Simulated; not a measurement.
A series of calculations on CH3NOS and related structures

### Relaxation

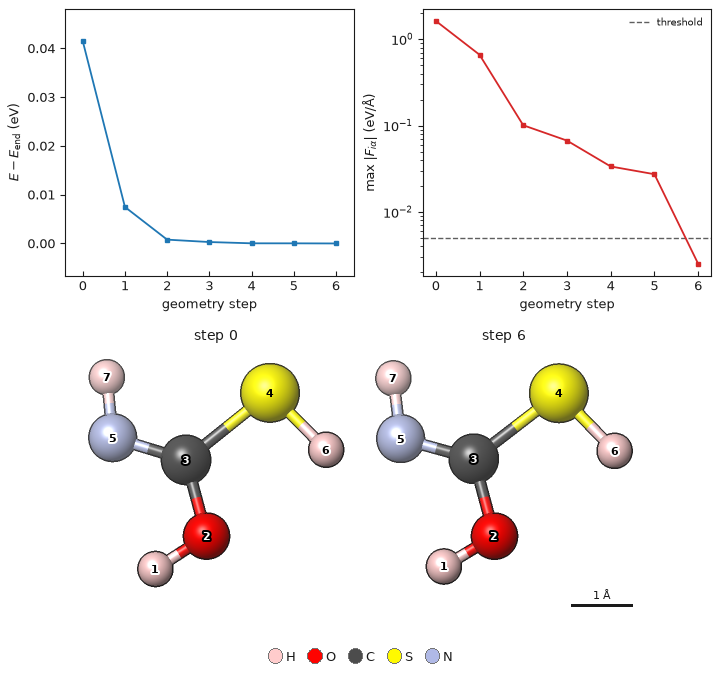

First and last geometry of a relaxation of CH₃NOS, with the history of the run. The picture is a ball-and-stick view, seen at a tilt.



The calculation used RKS PBE0-D4/def2-TZVP. Settings: force threshold 0.005 eV/Å; at most 200 steps.

Did the run converge, and what did it change?

It converged. After 6 geometry steps the energy has fallen by 0.041 eV. Largest force component: 1.6 eV/Å at the start, 0.0025 eV/Å at the end. The largest move after the best rigid fit is that of H1, 0.044 Å. Largest moves by element: H 0.044 Å, S 0.019 Å, C 0.019 Å, N 0.016 Å, O 0.007 Å. Near-neighbour distances that change, for instance: H1–O2 0.998 → 0.968 Å, O2–C3 1.320 → 1.341 Å, C3–N5 1.272 → 1.259 Å. Among the angles between lasting bonds that change: S4–C3–N5 123.8° → 126.3°.

### Relaxation

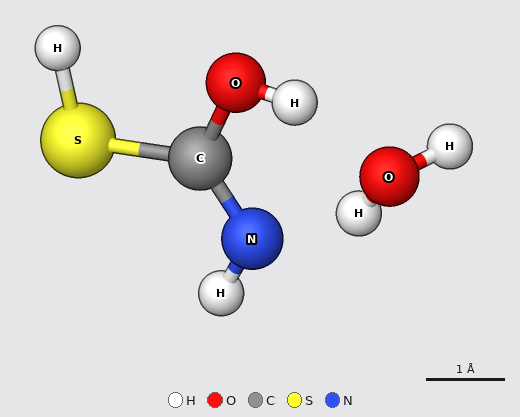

This is the input geometry for a relaxation of CH₅NO₂S (started from a transition state, displaced along its imaginary mode). The picture is a ball-and-stick view, seen from a free direction.

Method: RKS PBE0-D4/def2-TZVP.

The input:
```yaml
crystal:
  periodic: [false, false, false]
  atoms:
    - {symbol: H, position_ang: [-1.052708, 0.347727, 0.513861]}
    - {symbol: O, position_ang: [-0.351130, 0.413342, 1.008245]}
    - {symbol: C, position_ang: [0.704879, 0.084900, 0.248598]}
    - {symbol: S, position_ang: [2.291165, 0.181701, 0.994368]}
    - {symbol: N, position_ang: [0.555256, -0.279249, -0.944695]}
    - {symbol: H, position_ang: [-1.128072, -0.185231, -1.099572]}
    - {symbol: O, position_ang: [-1.871048, 0.046118, -0.789813]}
    - {symbol: H, position_ang: [1.894216, 0.614295, 2.194210]}
    - {symbol: H, position_ang: [1.381263, -0.495247, -1.468167]}
    - {symbol: H, position_ang: [-2.423820, -0.728354, -0.657135]}
basis:
  gaussian: {orbitals: def2-TZVP}
hamiltonian: {xc: pbe0, dispersion: d4}
relax: {f_tol: 0.005, max_steps: 200}
```

What does the optimiser find from here?

Over 7 accepted moves (9 points after the start) the energy falls by 144.8 kJ/mol. The largest force component goes from 11 to 0.0022 eV/Å. The line search rejected the trial steps at points 2, 4 of the run, counted from 0. The largest move after the best rigid fit is that of H10, 0.23 Å. Largest moves by element: H 0.23 Å, O 0.20 Å, S 0.10 Å, C 0.09 Å, N 0.06 Å. Some distances before and after: H6–O7 0.838 → 0.985 Å, H1–O2 0.861 → 0.998 Å, O2–C3 1.342 → 1.320 Å, C3–N5 1.257 → 1.272 Å. Bond angles that change, for instance: C3–N5–H9 117.4° → 113.4°, O2–C3–S4 117.2° → 113.5°, H6–O7–H10 109.8° → 106.6°.

History of the run:

```json
{"step": "0", "E − E(0), kJ/mol": "0.00", "largest force component, eV/Å": "11.1600", "note": ""}
{"step": "1", "E − E(0), kJ/mol": "-139.47", "largest force component, eV/Å": "1.6450", "note": ""}
{"step": "2", "E − E(0), kJ/mol": "-138.45", "largest force component, eV/Å": "0.6915", "note": "rejected"}
{"step": "3", "E − E(0), kJ/mol": "-144.36", "largest force component, eV/Å": "0.2074", "note": ""}
{"step": "4", "E − E(0), kJ/mol": "-143.83", "largest force component, eV/Å": "0.2550", "note": "rejected"}
{"step": "5", "E − E(0), kJ/mol": "-144.77", "largest force component, eV/Å": "0.0972", "note": ""}
{"step": "6", "E − E(0), kJ/mol": "-144.78", "largest force component, eV/Å": "0.0350", "note": ""}
{"step": "7", "E − E(0), kJ/mol": "-144.80", "largest force component, eV/Å": "0.0115", "note": ""}
{"step": "8", "E − E(0), kJ/mol": "-144.80", "largest force component, eV/Å": "0.0059", "note": ""}
{"step": "9", "E − E(0), kJ/mol": "-144.80", "largest force component, eV/Å": "0.0022", "note": ""}
```

Final geometry:

```xyz
10

H    -1.0536    0.3244    0.5497
O    -0.2051    0.4176    1.0671
C     0.7903    0.0848    0.2664
S     2.3772    0.2098    1.0280
N     0.6103   -0.2906   -0.9355
H    -1.2246   -0.1927   -1.2162
O    -2.0694    0.0447   -0.7690
H     1.9192    0.6493    2.2098
H     1.4713   -0.5030   -1.4228
H    -2.6157   -0.7444   -0.7775
```

The end point in the same view:

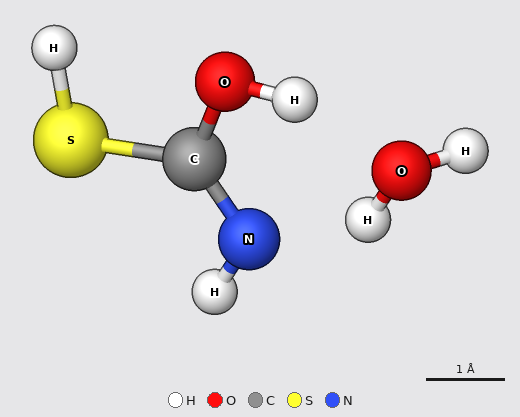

### Reaction

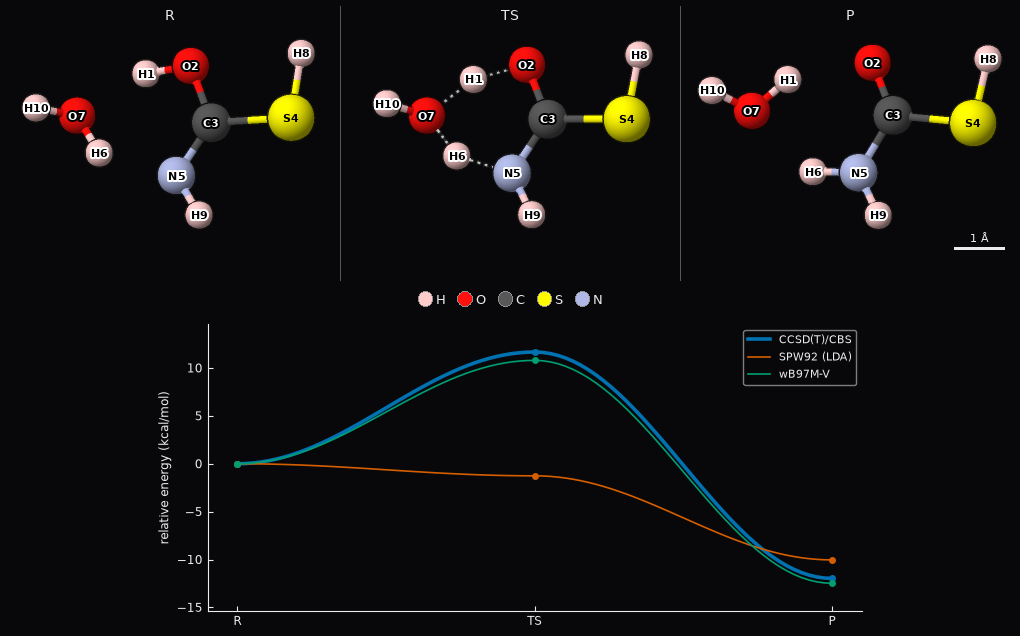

A reaction step of CH₅NO₂S, with its energy diagram. The picture is a ball-and-stick view, seen at a tilt. Dashed sticks mark bonds that form or break.

Stationary points at PBE0-D4/def2-TZVP, single-point energies with CCSD(T)/CBS, SPW92 (LDA), wB97M-V (def2-TZVPP where no basis is named). The energies are electronic, without zero-point or thermal terms, and both ends are the minima reached downhill from the saddle, with any fragments still in contact. CCSD(T)/CBS stands for a frozen-core estimate: MP2 correlation extrapolated from def2-TZVPP and def2-QZVPP, CCSD(T) minus MP2 from the smaller set.

What happens, and what does it cost?

Answer. From R over the saddle to P, bonds form: H1–O7 (1.69 → 1.22 → 0.97 Å), N5–H6 (1.86 → 1.34 → 1.02 Å). Bonds break: H1–O2 (1.00 → 1.21 → 1.91 Å), H6–O7 (0.98 → 1.16 → 1.98 Å). The saddle has one imaginary mode, 1452i cm⁻¹. With CCSD(T)/CBS the barrier is 11.7 kcal/mol from R and 23.6 kcal/mol from P, and P lies 12.0 kcal/mol below R.

| level | barrier from R (kcal/mol) | barrier from P (kcal/mol) | P less R (kcal/mol) |
| --- | --- | --- | --- |
| CCSD(T)/CBS | 11.7 | 23.6 | −12.0 |
| SPW92 (LDA) | −1.3 | 8.8 | −10.0 |
| wB97M-V | 10.8 | 23.3 | −12.5 |

Against CCSD(T)/CBS, wB97M-V comes closest on the barrier from R (−0.9 kcal/mol) and SPW92 (LDA) misses most (−12.9 kcal/mol).

Timing: 11 of the runs behind this (inputs of 7 to 10 atoms) needed 1.3 s to 2.2 min of wall time each (median 8.5 s), on 4 threads (processor not recorded). Of these: wB97M-V/def2-TZVPP (3 runs, 10 atoms), 7.5 to 8.5 s each; PBE0-D4/def2-TZVP relaxation (7 atoms), 13 s; PBE0-D4/def2-TZVP (10 atoms), 37 s; PBE0-D4/def2-TZVP vibrational analysis (3 runs, 10 atoms), 2 to 2.2 min each. Each time covers all that its run computed. The program was a development build.
